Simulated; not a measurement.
# Sb: what a guessed cell relaxes into

Where does this trial cell of Sb go when cell and atoms are let free?

Program: an electronic-structure code. Level of theory: DFT PBE, scalar-relativistic, plane waves, PAW. These are calculated values, not measurements.

**1. The structure to begin with**

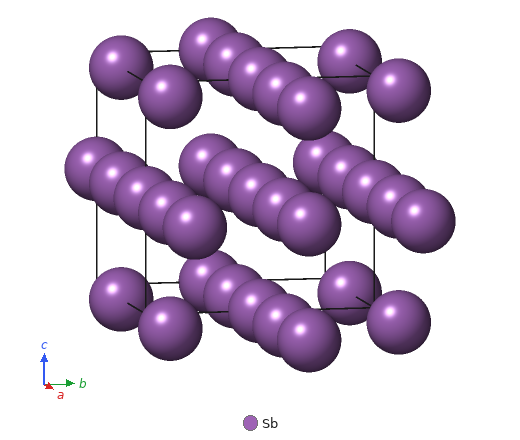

The starting structure, seen slightly off an axis (antimony purple). 2×1×1 cells are drawn. Atoms on the faces are drawn again on the opposite ones.

Structure file:

```xyz
7
Lattice="5.5600 0.0000 0.0000 0.0000 5.5600 0.0000 0.0000 0.0000 5.5600" Properties=species:S:1:pos:R:3 pbc="T T T"
Sb    2.7800    2.7800    0.0000
Sb    0.0000    2.7800    2.7800
Sb    2.7800    0.0000    2.7800
Sb    2.7800    2.7800    2.7800
Sb    2.7800    0.0000    0.0000
Sb    0.0000    2.7800    0.0000
Sb    0.0000    0.0000    2.7800
```

The cell is invented: 4-, 6-connected net of one element (Pm-3m, No. 221). Its size is a rough estimate.

**2. The guess as it stands, on a coarse mesh**

The input, input.yaml:

```yaml
crystal:
  lattice:
    - [5.56, 0.0, 0.0]
    - [0.0, 5.56, 0.0]
    - [0.0, 0.0, 5.56]
  atoms:
    - { symbol: Sb, position: [0.5, 0.5, 0.0] }
    - { symbol: Sb, position: [0.0, 0.5, 0.5] }
    - { symbol: Sb, position: [0.5, 0.0, 0.5] }
    - { symbol: Sb, position: [0.5, 0.5, 0.5] }
    - { symbol: Sb, position: [0.5, 0.0, 0.0] }
    - { symbol: Sb, position: [0.0, 0.5, 0.0] }
    - { symbol: Sb, position: [0.0, 0.0, 0.5] }
basis:
  ecutwfc: 420
kpoints:
  mp_grid: { grid: [4, 4, 4] }
hamiltonian:
  xc: pbe
scf:
  occupations: { method: gaussian, width: 0.1 }
  lower_state_search: "off"
output:
  forces: true
  stress: true
  eigenvalues: true
```

The run is started by

```
$ dft run input.yaml --threads 1 --pin off --max-ram 2048MiB --backend cpu --events-out ev --progress --plain --runs-dir out
```

The program printed, shortened:

```text
[...]
SCF converged after 8 iterations
Free energy (F): -45385.937093 eV
[...]
E sigma→0 (E₀):  -45385.928657 eV
Entropy (-TS):   -0.016872 eV (-2.410 meV/atom)
Fermi energy:    13.180148 eV
[...]
--- Forces (eV/Å), atoms counted from 1 ---
  atom   1  Sb     0.00000000     0.00000000     0.00000000
  atom   2  Sb     0.00000000    -0.00000000    -0.00000000
  atom   3  Sb     0.00000000    -0.00000000     0.00000000
  atom   4  Sb     0.00000000     0.00000000     0.00000000
  atom   5  Sb     0.00000000    -0.00000000    -0.00000000
  atom   6  Sb     0.00000000    -0.00000000    -0.00000000
  atom   7  Sb     0.00000000     0.00000000    -0.00000000
[...]
--- Stress (GPa, compression-positive) ---
       26.276922       0.000000       0.000000
       -0.000000      26.276922       0.000000
        0.000000       0.000000      26.276922
  P = ⅓ Tr σ = 26.2769 GPa (262.769 kbar)
--- Band table (eV; the first three rows and the last of 10) ---
[...]
```

It took 3.6 s on 1 thread of Intel Xeon 6975P-C (Granite Rapids), shared host; peak memory 0.47 GiB.

From the probe: pressure 26.3 GPa, largest force 0.00 eV/Å, gap on this mesh none (metal). A guess like this is first relaxed loosely on the coarse mesh.

(Part 1 of 3 ends here.)
